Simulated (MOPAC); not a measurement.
# A workflow on C2H8Si2 (SMILES C=C[SiH2][SiH3])

We compute a geometry optimisation (singlet C2H8Si2, PM6-DH+), then the harmonic vibrations (singlet C2H8Si2, PM6-DH+), then the charge distribution (singlet C2H8Si2, PM6-DH+), then the excited states (singlet C2H8Si2, INDO/S(8 orbitals)), then the energy (doublet [C2H8Si2]+, PM6-DH+), then a geometry optimisation (doublet [C2H8Si2]+, PM6-DH+) of C2H8Si2. 

The results are computed with MOPAC 23.2.5.

4 further runs of the same task are left out: 2 that didn't finish, 2 set aside as unsound or not needed.

## 1. Starting point

C2H8Si2 has 12 atoms, charge 0, and is taken as a singlet. SMILES: `C=C[SiH2][SiH3]`. All atoms were displaced at random from a relaxed shape. The run starts from this shape.

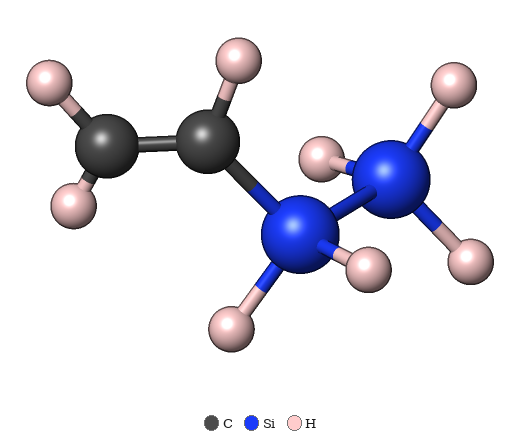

Viewed from a chosen angle; carbon dark grey, silicon blue, hydrogen pink.

## 2. A geometry optimisation at PM6-DH+ (run 1)

Input file job.mop:

```
CYCLES=300 EF GNORM=0.5 PRECISE PM6-DH+ AUX(PRECISION=6) T=10M THREADS=1
C2H8Si2
C=C[SiH2][SiH3]
C      0.252942 1     2.295158 1    -0.208354 1
C      0.170260 1     1.213718 1     0.508173 1
Si    -0.793297 1    -0.300898 1     0.150707 1
Si     0.380932 1    -2.097978 1    -0.304821 1
H     -0.309570 1     2.420169 1    -0.940641 1
H      0.955686 1     3.195803 1    -0.041938 1
H      0.941810 1     1.214721 1     1.419228 1
H     -1.716840 1    -0.517925 1     1.314171 1
H     -1.712831 1     0.138433 1    -1.011079 1
H      1.134743 1    -1.900973 1    -1.564091 1
H      1.305362 1    -2.474921 1     0.808843 1
H     -0.529228 1    -3.332838 1    -0.517532 1
```

On the command line:

```
$ mopac job.mop
```

job.out, cut to the lines that bear on the results:

```text
MOPAC v23.2.5
PM6-DH+ CALCULATION RESULTS
[...]
 *  GNORM      - EXIT WHEN GRADIENT NORM DROPS BELOW 0.500
[...]
           Empirical Formula: C2 H8 Si2  =    12 atoms
      MOLECULAR POINT GROUP   :   C1
[...]
 CYCLE:     1 TIME:   0.008 TIME LEFT: 10.00M  GRAD.:   344.424 HEAT:  41.29443
[...]
 CYCLE:    48 TIME:   0.008 TIME LEFT:  9.99M  GRAD.:     0.492 HEAT:  22.38511
[...]
     SCF FIELD WAS ACHIEVED
[...]
          FINAL HEAT OF FORMATION =         22.38511 KCAL/MOL =      93.65930 KJ/MOL
          COSMO AREA              =        145.94 SQUARE ANGSTROMS
          COSMO VOLUME            =        141.17 CUBIC ANGSTROMS
          GRADIENT NORM           =          0.49187          =       0.14199 PER ATOM
          IONIZATION POTENTIAL    =          8.840306 EV
          HOMO LUMO ENERGIES (EV) =         -8.840 -0.310
          NO. OF FILLED LEVELS    =         12
          MOLECULAR WEIGHT        =         88.2562         POINT GROUP:  C1
[...]
              NET ATOMIC CHARGES AND DIPOLE CONTRIBUTIONS
  ATOM NO.   TYPE          CHARGE      No. of ELECS.   s-Pop       p-Pop       d-Pop
    1          C          -0.180251        4.1803     1.11648     3.06377
    2          C          -0.463713        4.4637     1.13479     3.32892
    3         Si           0.193581        3.8064     1.21486     2.08597     0.50558
    4         Si           0.070673        3.9293     1.24134     2.26583     0.42216
    5          H           0.135387        0.8646     0.86461
    6          H           0.131615        0.8684     0.86838
    7          H           0.170812        0.8292     0.82919
    8          H           0.001163        0.9988     0.99884
    9          H          -0.003762        1.0038     1.00376
   10          H          -0.020742        1.0207     1.02074
   11          H          -0.021041        1.0210     1.02104
   12          H          -0.013722        1.0137     1.01372
[...]
 * JOB ENDED NORMALLY *
[...]
```

It took 0.38 s on 1 thread of Arm Neoverse N1, shared host.

Steps, from the record of the run:

```
step  energy from the first frame kept (eV)  largest force (eV/Å)
   0                                 0.0000               10.4370
   2                                -0.6259                3.0590
   4                                -0.7682                1.0869
   6                                -0.7967                0.3104
   8                                -0.8041                0.2577
  10                                -0.8101                0.1086
  12                                -0.8139                0.0973
  14                                -0.8153                0.0522
  16                                -0.8159                0.0487
  18                                -0.8163                0.0635
  20                                -0.8169                0.0596
  22                                -0.8173                0.0468
  24                                -0.8177                0.0418
  26                                -0.8179                0.0441
  28                                -0.8182                0.0340
  30                                -0.8185                0.0238
  32                                -0.8188                0.0274
  34                                -0.8191                0.0208
  36                                -0.8192                0.0110
  38                                -0.8193                0.0201
  40                                -0.8194                0.0135
  42                                -0.8195                0.0280
  44                                -0.8198                0.0136
  46                                -0.8200                0.0116
  47                                -0.8200                0.0105
```

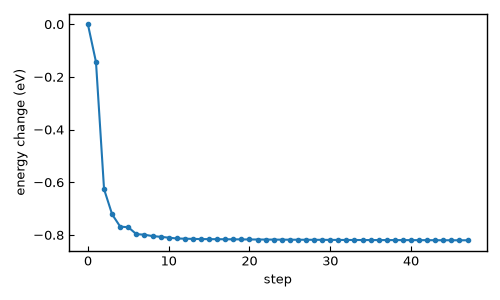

Energy along the run.

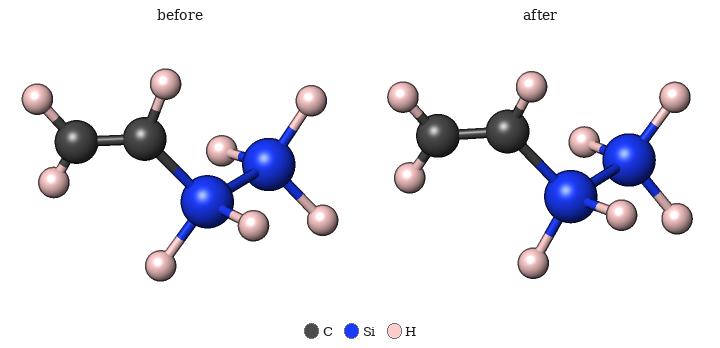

Before and after, at one scale.

After the run. Bond lengths: C1–C2 1.331 Å, C2–Si3 1.863 Å, Si3–Si4 2.169 Å, C1–H5 1.085 Å, C1–H6 1.086 Å, C2–H7 1.102 Å, Si3–H8 1.501 Å, Si3–H9 1.500 Å, Si4–H10 1.504 Å, Si4–H11 1.504 Å, Si4–H12 1.508 Å. Some angles: C1–C2–Si3 125.5°, C2–Si3–Si4 114.5°, C1–C2–H7 119.3°, Si3–C2–H7 115.2°, C2–C1–H5 124.5°, C2–C1–H6 123.1°, C2–Si3–H8 107.5°, C2–Si3–H9 110.1°, Si4–Si3–H8 108.9°, Si4–Si3–H9 109.1°.

## 3. Vibrational wavenumbers at PM6-DH+ (run 2)

Input file c2h8si2.mop:

```
PM6-DH+ ISOTOPE FORCE THERMO(300,900,200) AUX(PRECISION=9) THREADS=1
C2H8Si2 frequencies

C 0.287974 1 2.294594 1 -0.240603 1
C 0.204371 1 1.221011 1 0.541116 1
Si -0.801038 1 -0.304666 1 0.178863 1
Si 0.371919 1 -2.058413 1 -0.323020 1
H -0.215864 1 2.401026 1 -1.195595 1
H 0.875201 1 3.171004 1 0.015544 1
H 0.753479 1 1.205101 1 1.496767 1
H -1.626125 1 -0.602844 1 1.397164 1
H -1.773225 1 -0.031527 1 -0.930649 1
H 1.210962 1 -1.907779 1 -1.562298 1
H 1.286990 1 -2.517507 1 0.779273 1
H -0.592536 1 -3.187197 1 -0.588201 1
```

On the command line:

```
$ mopac c2h8si2.mop
```

c2h8si2.out, cut to the lines that bear on the results:

```text
MOPAC v23.2.5
PM6-DH+ CALCULATION RESULTS
[...]
           Empirical Formula: C2 H8 Si2  =    12 atoms
      MOLECULAR POINT GROUP   :   C1
[...]
          *                 WARNING                   *
          *                                           *
[...]
          *              END OF WARNING               *
          *                                           *
[...]
 DIPOLE           X         Y         Z       TOTAL
 POINT-CHG.     0.219     0.728    -0.022     0.761
 HYBRID        -0.881    -1.118    -0.055     1.424
 SUM           -0.662    -0.390    -0.077     0.772
          GRADIENT NORM =   0.49173
[...]
          ZERO POINT ENERGY      49.208 KCAL/MOL
[...]
 FREQUENCY            41.09         C  1 -- C  2         +24.5% (948.9%)      0.0%
[...]
 FREQUENCY            93.08         Si 4 -- H 12         +26.9% (401.3%)      0.1%
[...]
 FREQUENCY          2145.18         C  1 -- C  2         +47.5% ( 98.0%)     99.8%
[...]
 FREQUENCY          2699.71         C  1 -- H  6         +38.3% ( 63.7%)     98.3%
[...]
 FREQUENCY          2725.54         C  2 -- H  7         +64.6% ( 81.6%)     99.7%
[...]
 FREQUENCY          2779.18         C  1 -- H  5         +49.5% ( 71.1%)     93.5%
[...]
 * JOB ENDED NORMALLY *
[...]
```

Run time: 0.54 s. Hardware: 1 thread of Arm Neoverse N1, shared host.

[end of part 1 of 4]
